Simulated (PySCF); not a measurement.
## NMR shielding calculation, with input and output: C6H4F4

The run: NMR shielding calculation of C6H4F4. Method and program: GIAO PBE0/pcSseg-1 NMR shielding, non-relativistic, gas phase (PySCF 2.14.0).

The geometry comes from this level: GFN2-xTB. Figures and captions count atoms from 1; the log counts them from 0 in places.

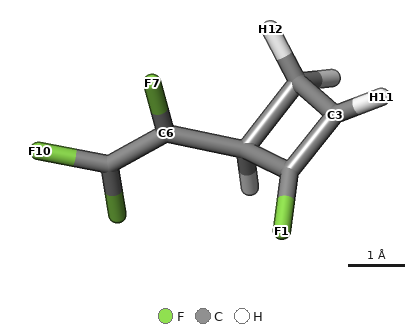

*The structure as given in the input (stick view, seen at a tilt; atoms are numbered from 1 in the order of the input).*

Bond lengths as drawn: C–C 1.32 to 1.56 Å, C–F 1.32 to 1.35 Å and C–H 1.07 to 1.09 Å.

### Input file
```
{"job": {"kind": "nmr", "xc": "PBE0", "basis": "pcSseg-1"}, "charge": 0, "multiplicity": 1}
F     -1.144615     2.311806     0.149061
C     -1.129779     1.018044    -0.160994
C     -2.052259     0.086788    -0.352229
C     -1.019174    -0.976832    -0.639472
C      0.063247     0.131785    -0.431210
C      0.990208    -0.073929     0.716231
F      0.425207    -0.511215     1.857189
C      2.298234     0.157867     0.702437
F      2.944013     0.584139    -0.377373
F      3.132299    -0.007187     1.715467
H     -3.122735     0.061990    -0.326312
H     -0.976474    -1.780439     0.092352
H     -1.043466    -1.393166    -1.643976
H      0.634615     0.389878    -1.323338
```

The first line tells a small driver script what to run in PySCF; the rest is the geometry in Å.

Run on 1 CPU thread, shared host.

Run as:
```bash
OMP_NUM_THREADS=1 python <driver script> task.json out
```

### The program's output
```
coarse grid: 13344 points
cycle   1  E = -629.4071839568  dE =  1.829e+00  |g| = 8.291e-01  |ddm| = 3.647e+00
cycle   2  E = -629.2663930812  dE =  1.408e-01  |g| = 1.246e+00  |ddm| = 1.419e+00
cycle   3  E = -629.5234376419  dE = -2.570e-01  |g| = 9.838e-02  |ddm| = 9.170e-01
cycle   4  E = -629.5247021458  dE = -1.265e-03  |g| = 5.827e-02  |ddm| = 1.329e-01
cycle   5  E = -629.5252695551  dE = -5.674e-04  |g| = 1.194e-02  |ddm| = 5.423e-02
cycle   6  E = -629.5252903429  dE = -2.079e-05  |g| = 5.796e-03  |ddm| = 1.224e-02
cycle   7  E = -629.5252981213  dE = -7.778e-06  |g| = 9.981e-04  |ddm| = 5.141e-03
final grid: 135152 points
cycle   8  E = -629.6098160713  dE = -4.785e-05  |g| = 7.701e-03  |ddm| = 3.585e-02
cycle   9  E = -629.6098041331  dE =  1.194e-05  |g| = 1.150e-02  |ddm| = 1.463e-02
cycle  10  E = -629.6098287304  dE = -2.460e-05  |g| = 1.104e-03  |ddm| = 8.846e-03
cycle  11  E = -629.6098289448  dE = -2.144e-07  |g| = 2.911e-04  |ddm| = 1.186e-03
cycle  12  E = -629.6098289581  dE = -1.325e-08  |g| = 1.332e-04  |ddm| = 3.242e-04
cycle  13  E = -629.6098289615  dE = -3.451e-09  |g| = 3.297e-05  |ddm| = 1.242e-04
cycle  14  E = -629.6098289617  dE = -2.353e-10  |g| = 8.376e-06  |ddm| = 3.304e-05
```

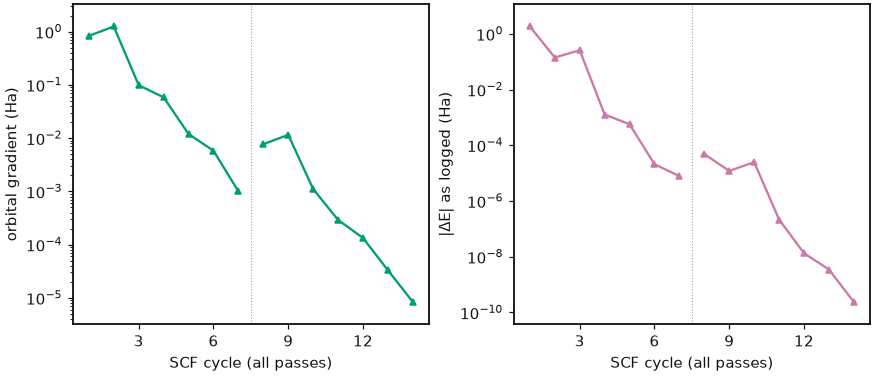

*Convergence of the self-consistent field: orbital gradient and size of the energy change against the SCF cycle. The dotted line marks the change from a coarse to the final integration grid.*

The first 7 cycles use a coarse grid, the final grid takes over at cycle 8, and the field converges after 14 cycles in all.

```
converged SCF energy = -629.6098289617

GIAO shielding tensors (ppm)
atom      isotropic    diamagn.    paramagn.     s11        s22        s33       span
  0 F      256.461     472.885    -216.424    139.955    295.351    334.076    194.121
  1 C       26.819     251.175    -224.355    -70.058     70.901     79.616    149.675
  2 C       72.346     257.564    -185.218    -18.553    101.238    134.354    152.907
  3 C      162.366     249.032     -86.667    146.745    163.622    176.730     29.985
  4 C      139.702     249.921    -110.219    122.941    144.098    152.066     29.126
  5 C       52.201     249.149    -196.948     11.136     58.796     86.670     75.535
  6 F      374.284     473.439     -99.155    316.134    370.456    436.262    120.128
  7 C       20.161     250.337    -230.176    -43.369     47.135     56.717    100.087
  8 F      296.527     474.709    -178.182    257.850    299.808    331.923     74.073
  9 F      273.920     468.662    -194.742    244.607    287.014    290.139     45.532
 10 H       26.712      30.709      -3.997     24.200     24.560     31.375      7.175
 11 H       29.342      29.653      -0.311     24.981     28.824     34.222      9.240
 12 H       29.353      29.367      -0.014     25.654     26.536     35.869     10.216
 13 H       27.687      31.079      -3.392     23.586     27.896     31.579      7.992
```

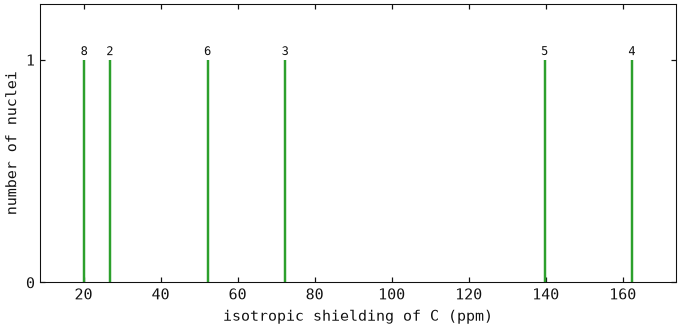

*Isotropic shieldings of the carbon nuclei in this fixed geometry, labelled by atom number; shielding grows to the right, so chemical shift grows to the left.*

The least shielded is C8 (20.2 ppm), the most shielded C4 (162.4 ppm).

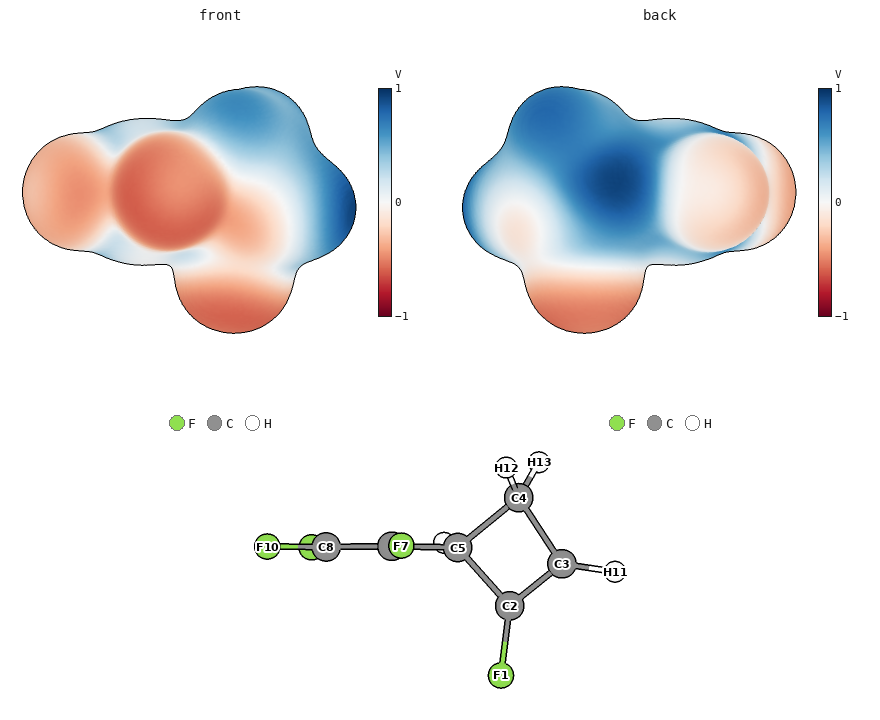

*The molecular electrostatic potential painted on the density surface at 0.001 e/bohr³, seen at a tilt and from behind; the colour scale runs from red (negative) to blue (positive). The bare structure is drawn below in the same view.*

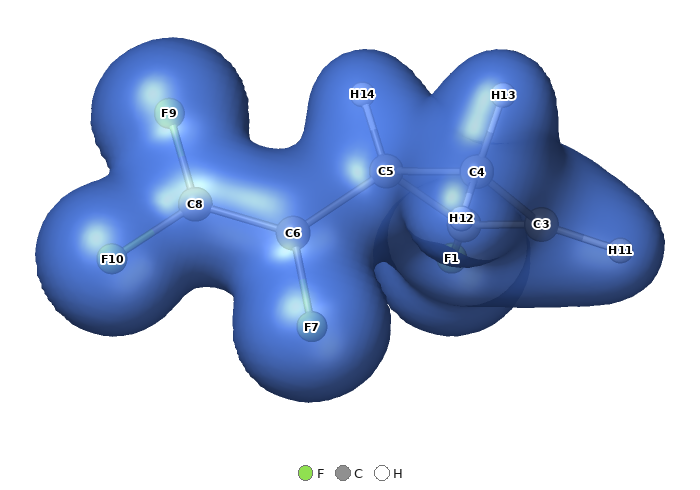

*Isosurface of the electron density at 0.2 e/Å³ (blue), seen from the side.*

At this value the surface is in one piece. On the grid the lowest density along these lines, outside the cores, is 1.9 e/Å³ (C–F, 1.32 Å), 2.3 e/Å³ (C–C, 1.32 Å), 1.9 e/Å³ (C–H, 1.07 Å) and 1.8 e/Å³ (C–C, 1.49 Å).

### Key numbers

| quantity | value |
| --- | --- |
| outcome | converged |
| total energy | −629.609829 hartree |
| HOMO | −7.39 eV |
| LUMO | 0.10 eV |
| dipole moment | 2.28 D |
| isotropic shielding, F | 256.5 to 374.3 ppm |
| isotropic shielding, C | 20.2 to 162.4 ppm |
| isotropic shielding, H | 26.7 to 29.4 ppm |
| wall time | 31 s |
| peak memory | 0.83 GiB |

Hardware: one thread of Arm Neoverse V2. The machine was shared with other jobs.
